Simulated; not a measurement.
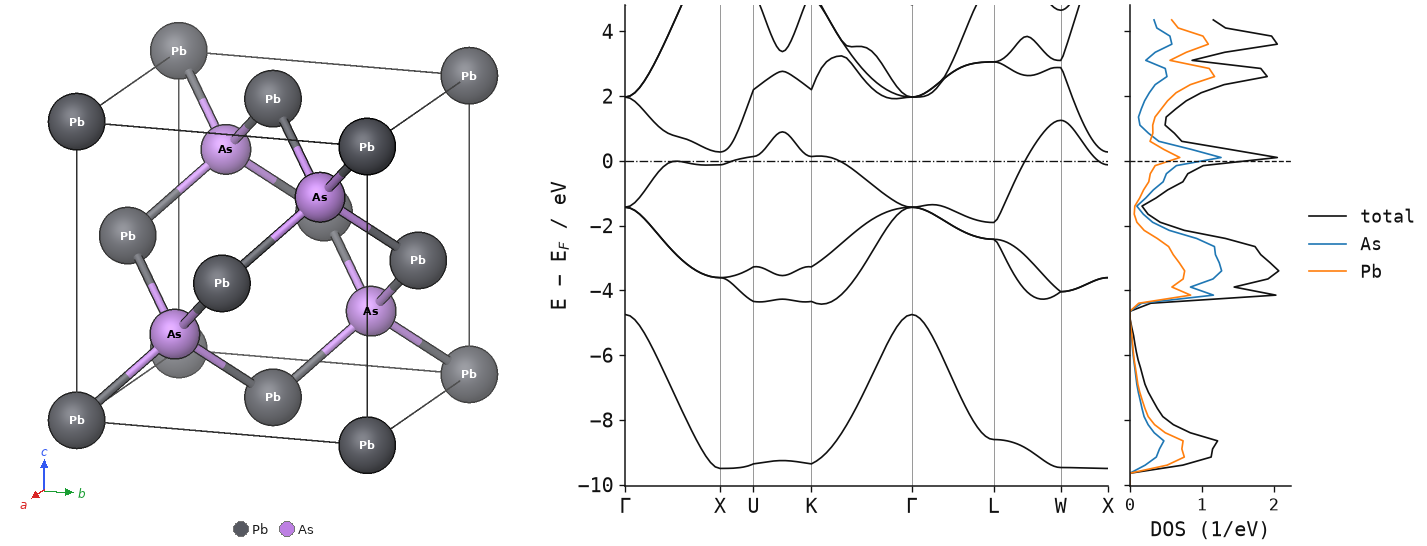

Band structure and density of states, beside the structure. Energies are counted from the Fermi level. The path runs straight from each named point to the next. The partial curves are projected on Löwdin-orthogonalised atomic shells.

Structure: AsPb, space group F-43m (No. 216), 2 atoms in the cell.

Method: DFT with r2SCAN, PAW plane waves, no spin polarisation, 9×9×9 k mesh, 500 eV cutoff, cold smearing of 0.2 eV.

Metal, semiconductor or insulator?

A metal: 1 band crosses the Fermi level along this path.

What is the density of states at the Fermi level?

The density of states at the Fermi level isn't well fixed here: it changes fast, and within 0.3 eV it runs from 0.89 to 2 per eV and cell.

The structure was built from a prototype or by substitution, so it need not be a known phase. Spin-orbit coupling is left out, which matters for Pb.

The run behind this (2 atoms in its input) needed 29 s (wall time) on one thread of Intel Xeon Platinum 8488C (Sapphire Rapids), with a peak memory of 0.65 GiB. The host was shared, and the program was a development build.
